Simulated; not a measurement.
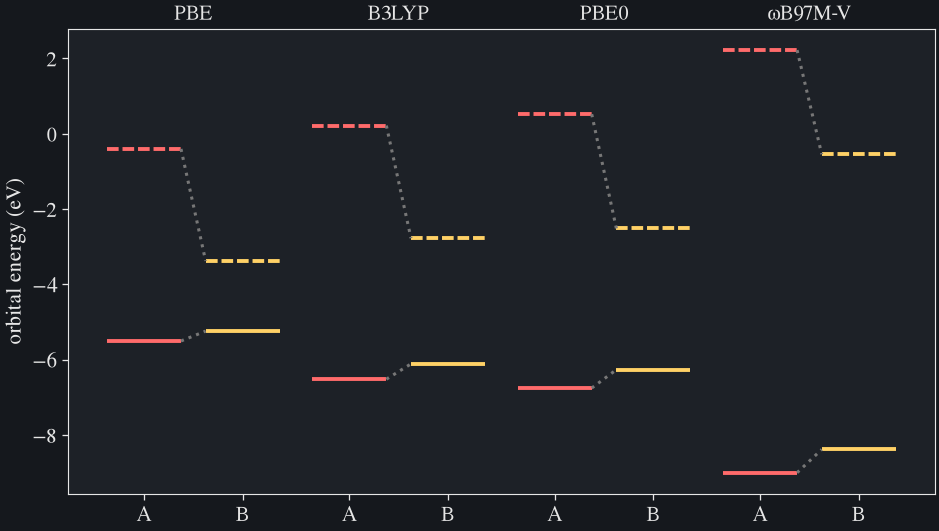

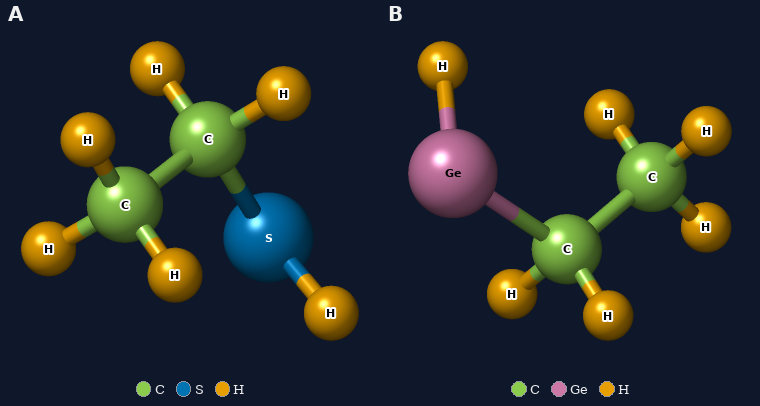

One change: A, C₂H₆S (SMILES CCS), becomes B, C₂H₆Ge (SMILES C[CH2][GeH]). SH on C is replaced by GeH. HOMO (solid) and LUMO (dashed) computed in def2-TZVPP at PBE0-D4/def2-TZVP geometries, both minima by their frequencies, gas phase. Empty levels above zero depend strongly on the basis.

Q: What does the change do to HOMO and LUMO?

A: PBE: the HOMO rises by 0.26 eV, the LUMO falls by 2.97 eV, and the separation goes from 5.10 to 1.86 eV. B3LYP: the HOMO rises by 0.41 eV, the LUMO falls by 2.99 eV, and the separation goes from 6.74 to 3.34 eV. PBE0: the HOMO rises by 0.49 eV, the LUMO falls by 3.03 eV, and the separation goes from 7.27 to 3.75 eV. ωB97M-V: the HOMO rises by 0.62 eV, the LUMO falls by 2.77 eV, and the separation goes from 11.22 to 7.84 eV.

Q: Do the functionals agree on the effect?

A: They agree on the direction for both levels; the HOMO shift lies between 0.26 and 0.62 eV and the LUMO shift between −3.03 and −2.77 eV, while the separations themselves differ by up to 6.1 eV between functionals.
